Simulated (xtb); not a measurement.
Run report: C3H6ClSi (charge −1), molecular dynamics (part 1 of 2)

C3H6ClSi, charge −1, computed with GFN1-xTB, GBSA solvent ether (xtb 6.7.1 later snapshot).

The dynamics carries a metadynamics bias. The geometry was optimised with GFN2-xTB.

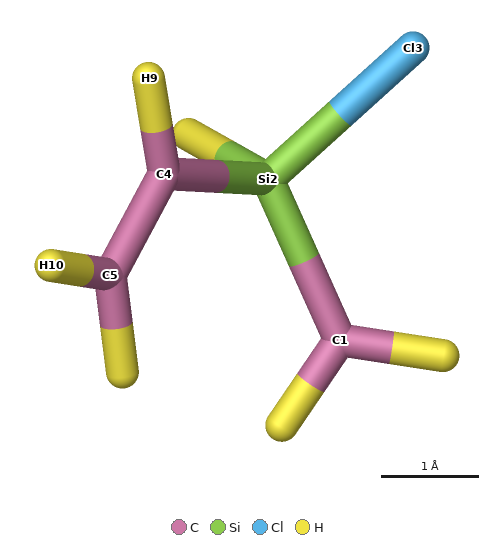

Fig. 1: The input geometry (stick view, seen at a tilt; atoms are numbered from 1 in the order of the input).

Input (coord):
```
$coord angs
    -0.8945400    -1.0977700     1.2224800  C
     0.7334300    -0.4420000     0.6665800  Si
     1.6118400     0.5333200     2.2204600  Cl
     0.5797300     0.8022300    -0.7541900  C
    -0.4428200     0.8977600    -1.5872300  C
    -1.5551600    -1.6270600     0.5612700  H
    -1.2606400    -0.9762700     2.2269400  H
     1.6533900    -1.5075800     0.2457200  H
     1.4139000     1.4830000    -0.8842900  H
    -0.4691400     1.6218700    -2.3876600  H
    -1.3046900     0.2556100    -1.5095700  H
$end
```

File detailed.inp:
```
$md
   temp=400
   time=1
   step=0.5
   dump=40.0
   hmass=1
   shake=0
   nvt=false
$metadyn
   kpush=0.055
   alp=0.6
$gbsa
   gbsagrid=extreme
$wall
   potential=logfermi
   sphere: 7.1, all
$end
```

Command:
```bash
xtb coord -c -1 --metadyn 10 --gbsa ether --gfn 1 --acc 0.001 -I detailed.inp > run.log
```

Output:
```
* xtb version 6.7.1
   ID    Z sym.   atoms
    1    6 C      1, 4, 5
    2   14 Si     2
    3   17 Cl     3
    4    1 H      6-11
spherical wallpotential with radius    3.7571585 Å

           -------------------------------------------------
          |                Calculation Setup                |
           -------------------------------------------------

          program call               : xtb coord -c -1 --metadyn 10 --gbsa ether --gfn 1 --acc 0.001 -I detailed.inp
          coordinate file            : coord
          omp threads                :                     1

           -------------------------------------------------
          |                 G F N 1 - x T B                 |
           -------------------------------------------------

      * Hamiltonian:
        H0-scaling (s, p, d)           1.850000    2.250000    2.000000
        zeta-weighting                 0.000000
      * Dispersion:
        s8                             2.400000
        a1                             0.630000
        a2                             5.000000
        s9                             0.000000
      * Repulsion:
        kExp                           1.500000
        rExp                           1.000000
      * Coulomb:
        alpha                          2.000000
        third order                    atomic
        anisotropic                    false
      * Halogen bond correction:
        rad-scale                      1.300000
        damping                        0.440000

      * Solvation model:               GBSA
        Solvent                        ether
        Parameter file                 internal GFN1-xTB/GBSA
        Dielectric constant                7.3000E+00
        Reference state                gsolv [1 M gas/solution]
        Free energy shift                  3.4615E-03 Eh       2.1722E+00 kcal/mol
        Temperature                        4.0000E+02 K
        Density                            7.1300E-01 kg/L
        Solvent mass                       7.4120E+01 g/mol
        Interaction kernel             Still
        Born radius scaling (c1)           1.5964E+00
        Born radii integrator          GBOBC
        Born offset                        2.2998E-02 a0       4.3459E-02 AA
        H-bond correction              true
        Ion screening                  false
        Surface tension                    1.0000E-05 Eh       1.5569E+01 dyn/cm
        Grid points                              5810 per atom

          ...................................................
          :                      SETUP                      :
          :.................................................:
          :  # basis functions                  44          :
          :  # atomic orbitals                  42          :
          :  # shells                           24          :
          :  # electrons                        30          :
          :  # halogen bonds                     0          :
          :  max. iterations                   250          :
          :  Hamiltonian                  GFN1-xTB          :
          :  restarted?                      false          :
          :  GBSA solvation                   true          :
          :  PC potential                    false          :
          :  electronic temp.          300.0000000     K    :
          :  accuracy                    0.0010000          :
          :  -> integral cutoff          0.5500000E+02      :
          :  -> integral neglect         0.1000000E-10      :
          :  -> SCF convergence          0.1000000E-08 Eh   :
          :  -> wf. convergence          0.2000000E-07 e    :
          :  Broyden damping             0.4000000          :
          :  net charge                         -1          :
          :  unpaired electrons                  0          :
          ...................................................

 iter      E             dE          RMSdq      gap      omega  full diag
   1    -16.1271698 -0.161272E+02  0.903E+00    3.50       0.0  T
   2    -16.1573089 -0.301391E-01  0.536E+00    2.05       1.0  T
   3    -16.1581279 -0.818956E-03  0.569E-01    1.20       1.0  T
   4    -16.1594030 -0.127507E-02  0.770E-02    1.58       1.0  T
   5    -16.1594148 -0.117948E-04  0.315E-02    1.59       1.0  T
   6    -16.1594158 -0.102607E-05  0.821E-03    1.58       3.7  T
   7    -16.1594158 -0.154934E-07  0.230E-03    1.59      13.1  T
   8    -16.1594158 -0.447450E-08  0.445E-04    1.58      67.8  T
   9    -16.1594158 -0.813642E-09  0.149E-04    1.59     201.9  T
  10    -16.1594158 -0.778222E-10  0.102E-05    1.59    2954.6  T
  11    -16.1594158 -0.110134E-12  0.568E-06    1.59    5311.8  T
  12    -16.1594158 -0.117240E-12  0.985E-07    1.59   30604.4  T
  13    -16.1594158  0.000000E+00  0.120E-07    1.59  100000.0  T
  14    -16.1594158  0.248690E-13  0.149E-08    1.59  100000.0  T

   *** convergence criteria satisfied after 14 iterations ***

         #    Occupation            Energy/Eh            Energy/eV
      -------------------------------------------------------------
         1        2.0000           -0.8559291             -23.2910
       ...           ...                  ...                  ...
         9        2.0000           -0.4427149             -12.0469
        10        2.0000           -0.4361291             -11.8677
        11        2.0000           -0.4098548             -11.1527
        12        2.0000           -0.4010369             -10.9128
        13        2.0000           -0.3866710             -10.5219
        14        2.0000           -0.3634605              -9.8903
        15        2.0000           -0.2691540              -7.3241 (HOMO)
        16                         -0.2109001              -5.7389 (LUMO)
        17                         -0.1060222              -2.8850
        18                         -0.0705045              -1.9185
        19                         -0.0659642              -1.7950
        20                         -0.0368135              -1.0017
       ...                                ...                  ...
        42                          1.3721651              37.3385
      -------------------------------------------------------------
                  HL-Gap            0.0582540 Eh            1.5852 eV
             Fermi-level           -0.2400270 Eh           -6.5315 eV

 SCC (total)                   0 d,  0 h,  0 min,  0.013 sec
 SCC setup                      ...        0 min,  0.002 sec ( 13.282%)
 Dispersion                     ...        0 min,  0.000 sec (  0.237%)
 classical contributions        ...        0 min,  0.000 sec (  0.081%)
 integral evaluation            ...        0 min,  0.002 sec ( 18.655%)
 iterations                     ...        0 min,  0.004 sec ( 34.389%)
 molecular gradient             ...        0 min,  0.004 sec ( 32.388%)
 printout                       ...        0 min,  0.000 sec (  0.837%)

         :::::::::::::::::::::::::::::::::::::::::::::::::::::
         ::                     SUMMARY                     ::
         :::::::::::::::::::::::::::::::::::::::::::::::::::::
         :: total energy             -15.973934922759 Eh    ::
         :: w/o Gsasa/hb/shift       -15.966995749644 Eh    ::
         :: gradient norm              0.080468377116 Eh/a0 ::
         :: HOMO-LUMO gap              1.585170762573 eV    ::
         ::.................................................::
         :: SCC energy               -16.159415797076 Eh    ::
         :: -> electrostatic           0.114121820587 Eh    ::
         :: -> Gsolv                  -0.076832466878 Eh    ::
         ::    -> Gelec               -0.069893293763 Eh    ::
         ::    -> Gsasa               -0.010269088682 Eh    ::
         ::    -> Ghb                 -0.000131630241 Eh    ::
         ::    -> Gshift               0.003461545808 Eh    ::
         :: repulsion energy           0.189934815594 Eh    ::
         :: dispersion energy         -0.004454043281 Eh    ::
         :: halogen bond corr.         0.000000000000 Eh    ::
         :: add. restraining           0.000000102004 Eh    ::
         :: total charge              -1.000000000000 e     ::
         :::::::::::::::::::::::::::::::::::::::::::::::::::::

           -------------------------------------------------
          |                Property Printout                |
           -------------------------------------------------

    * Orbital Energies and Occupations

         #    Occupation            Energy/Eh            Energy/eV
      -------------------------------------------------------------
         1        2.0000           -0.8559291             -23.2910
       ...           ...                  ...                  ...
         3        2.0000           -0.5494986             -14.9526
         4        2.0000           -0.5286388             -14.3850
         5        2.0000           -0.4994723             -13.5913
         6        2.0000           -0.4877118             -13.2713
         7        2.0000           -0.4596043             -12.5065
         8        2.0000           -0.4517933             -12.2939
         9        2.0000           -0.4427149             -12.0469
        10        2.0000           -0.4361291             -11.8677
        11        2.0000           -0.4098548             -11.1527
        12        2.0000           -0.4010369             -10.9128
        13        2.0000           -0.3866710             -10.5219
        14        2.0000           -0.3634605              -9.8903
        15        2.0000           -0.2691540              -7.3241 (HOMO)
        16                         -0.2109001              -5.7389 (LUMO)
        17                         -0.1060222              -2.8850
        18                         -0.0705045              -1.9185
        19                         -0.0659642              -1.7950
        20                         -0.0368135              -1.0017
        21                         -0.0344431              -0.9372
        22                         -0.0239436              -0.6515
        23                         -0.0050731              -0.1380
        24                         -0.0016158              -0.0440
        25                          0.0093378               0.2541
        26                          0.0125947               0.3427
       ...                                ...                  ...
        42                          1.3721651              37.3385
      -------------------------------------------------------------
                  HL-Gap            0.0582540 Eh            1.5852 eV
             Fermi-level           -0.2400270 Eh           -6.5315 eV

  Mulliken/CM5 charges         n(s)   n(p)   n(d)
     1     -0.55076 -0.61225   0.982  3.569  0.000
     2      0.11400 -0.10731   1.132  1.876  0.878
     3     -0.25677 -0.21385   1.900  5.363 -0.006
     4     -0.11597 -0.13916   1.092  3.024  0.000
     5     -0.06702 -0.16673   1.042  3.025  0.000
     6     -0.00151  0.05377   1.002  0.000  0.000
     7      0.00036  0.05551   1.000  0.000  0.000
     8     -0.12309 -0.03759   1.123  0.000  0.000
     9     -0.00309  0.05553   1.003  0.000  0.000
    10     -0.00411  0.04898   1.004  0.000  0.000
    11      0.00796  0.06310   0.992  0.000  0.000

Wiberg/Mayer (AO) data.
largest (>0.10) Wiberg bond orders for each atom

 ---------------------------------------------------------------------------
     #   Z sym  total        # sym  WBO       # sym  WBO       # sym  WBO
 ---------------------------------------------------------------------------
     1   6      3.651 --     2      1.641     6      0.954     7      0.951
     2  14      4.903 --     1      1.641     3      1.184     4      0.956
                             8      0.929
     3  17      1.243 --     2      1.184
     4   6      3.932 --     5      1.943     9      0.964     2      0.956
     5   6      3.998 --     4      1.943    10      0.979    11      0.978
     6   1      1.004 --     1      0.954
     7   1      1.004 --     1      0.951
     8   1      0.989 --     2      0.929
     9   1      1.012 --     4      0.964
    10   1      1.012 --     5      0.979
    11   1      1.019 --     5      0.978
 ---------------------------------------------------------------------------

Topologies differ in total number of bonds
Writing topology from bond orders to xtbtopo.mol

 dipole moment from electron density (au)
     X       Y       Z
   0.1364   1.1505  -2.4251  total (Debye):    6.831

           -------------------------------------------------
          | TOTAL ENERGY              -15.973934922759 Eh   |
          | GRADIENT NORM               0.080468377116 Eh/α |
          | HOMO-LUMO GAP               1.585170762573 eV   |
           -------------------------------------------------
           -------------------------------------------------
          |                  Meta Dynamics                  |
           -------------------------------------------------
 trajectories on xtb.trj or xtb.trj.<n>

 MD time /ps        :    1.00
 dt /fs             :    0.50
 SCC accuracy       :    2.00
 temperature /K     :  400.00
 max steps          :  2000
 block length (av.) :  5000
 dumpstep(trj) /fs  :   40.00    80
 dumpstep(coords)/fs: 1000.00  2000
 H atoms mass (amu) :     1
 # deg. of freedom  :    33
 SHAKE off
 --- metadynamics parameter ---
 kpush  :    0.055
 alpha  :    0.600
 update :      10
         time (ps)    <Epot>      Ekin   <T>   T     Etot       error
      0    0.00      0.00000   0.1102    0.    0.   -15.86291   -0.0008
    200    0.10    -15.83193   0.0964 1256. 1845.   -15.83982   -0.0054
    400    0.20    -15.87476   0.0646 1359. 1237.   -15.84443    0.0011
    600    0.30    -15.89031   0.0685 1417. 1310.   -15.84325    0.0006
    800    0.40    -15.89477   0.0841 1383. 1610.   -15.84137   -0.0009
   1000    0.50    -15.89925   0.0596 1397. 1141.   -15.84427    0.0021
   1200    0.60    -15.90194   0.0851 1400. 1628.   -15.84145   -0.0005
   1400    0.70    -15.90261   0.0872 1378. 1668.   -15.83809   -0.0038
   1600    0.80    -15.90403   0.0842 1380. 1612.   -15.84768    0.0058
   1800    0.90    -15.90520   0.0731 1382. 1400.   -15.84363    0.0018
 average properties
 Epot               :  -15.905647544472458
 Epot (accurate SCC):  -15.913468253797539
 Ekin               :   7.1831201956465904E-002
 Etot               :  -15.833816342515993
 T                  :   1374.6982399484898
 normal exit of md()

------------------------------------------------------------------------
------------------------------------------------------------------------
 total:
 *  cpu-time:     0 d,  0 h,  0 min, 21.900 sec
 * ratio c/w:     0.973 speedup
 SCF:
 *  cpu-time:     0 d,  0 h,  0 min,  0.013 sec
 * ratio c/w:     1.000 speedup
 MD:
 *  cpu-time:     0 d,  0 h,  0 min, 21.881 sec
 * ratio c/w:     0.973 speedup
```

Standard error:
```
normal termination of xtb
```

Hardware used: one thread of Arm Neoverse V1. The host was shared with other jobs.
